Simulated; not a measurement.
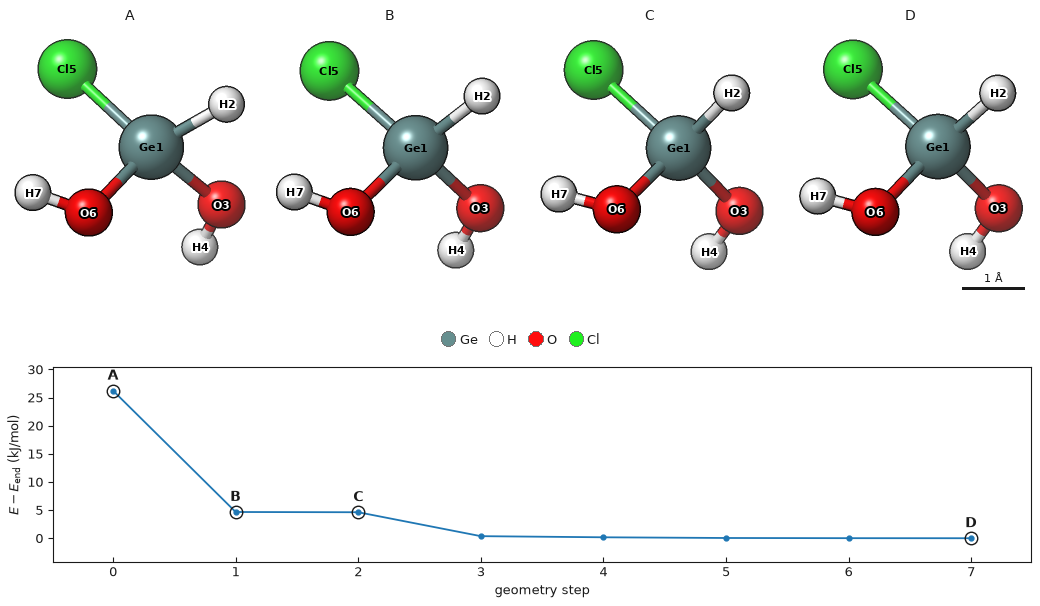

Frames of a relaxation of GeH$_{3}$O$_{2}$Cl, marked on the history of the run. A ball-and-stick model, seen at a tilt.

The run was meant to prepare an end point of a later path (reaction) calculation, from a guessed geometry; whether the relaxed structure still is that end point isn't judged here.

The calculation used an electronic-structure code, RKS B3LYP/def2-SVP. Settings: no spin polarisation; force threshold 0.03 eV/Å; at most 50 steps.

> What happens along the run?

After 7 geometry steps the energy has fallen by 26.2 kJ/mol. Largest force component: 1.1 eV/Å at the start, 0.0073 eV/Å at the end. H2 moves most after the best rigid fit: 0.30 Å. By element the largest moves are H 0.30 Å, O 0.13 Å, Ge 0.11 Å, Cl 0.09 Å. Near-neighbour distances that change, for instance: Ge1–O3 1.756 → 1.764 Å, Ge1–Cl5 2.175 → 2.182 Å. Among the angles between lasting bonds that change: H2–Ge1–O3 86.6° → 106.6°, H2–Ge1–O6 120.5° → 113.9°, H2–Ge1–Cl5 116.1° → 110.5°. From step 0 to 1: H2 moves most (0.20 Å), energy −21.6 kJ/mol. From step 1 to 2: H2 moves most (0.20 Å), energy −0.04 kJ/mol. From step 2 to 7: H2 moves most (0.10 Å), energy −4.62 kJ/mol.

| step | E − E(0), kJ/mol | largest force component, eV/Å |
| --- | --- | --- |
| 0 | 0.00 | 1.0544 |
| 1 | -21.56 | 0.3739 |
| 2 | -21.60 | 0.4651 |
| 3 | -25.86 | 0.1258 |
| 4 | -26.06 | 0.0723 |
| 5 | -26.18 | 0.0675 |
| 6 | -26.21 | 0.0390 |
| 7 | -26.22 | 0.0073 |

A run of the B3LYP/def2-SVP relaxation behind this (7 atoms in its input) took 15 s (wall time) on 2 threads of Arm Neoverse V2, with a peak memory of 0.2 GiB. Launch command: `dft run input.yaml --threads 2 --pin off --max-ram 3072MiB --backend cpu --events-out ev --progress --plain --runs-dir out`. The host was shared, so the time is rough. The program was a development build.
